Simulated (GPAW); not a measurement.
# MgBr₂: electron bands

A single layer of MgBr₂ with a hexagonal cell, 3.3 Å from its lowest to its highest nuclei; a = 3.776 Å in the plane. The bands below were calculated in GPAW with the PBE functional (a plane-wave cutoff of 450 eV). Dots are the computed points. Zero is the top of the valence band.

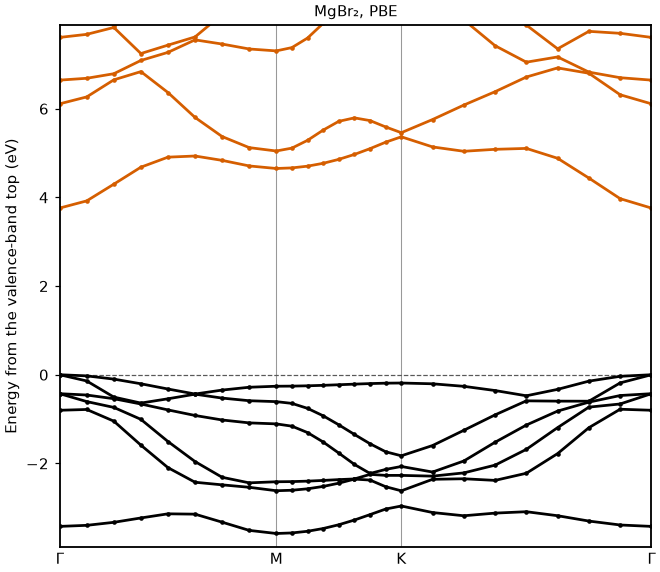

**Where on the path is the highest filled state?** At Γ.

**Where does the lowest empty state lie?** At Γ.

**Is the gap on this path direct, and how large is it?** Direct, 3.76 eV.

Gaps from PBE tend to fall short of measured ones, often by a third or more. Spin–orbit coupling isn't included.

Wall times in the study that this comes from, which may hold more runs than are used here (GPAW, PBE, MgBr2, 3 atoms, cutoff 450 eV), all on 8 MPI ranks of Arm Neoverse V2, shared host:

| run | k-mesh | wall time |
| --- | --- | --- |
| SCF | 9×9×1 | 5.5 s |
| bands | – | 7 s |

Each time is that of one step. Some steps read the files of earlier runs, which need not all be listed here.
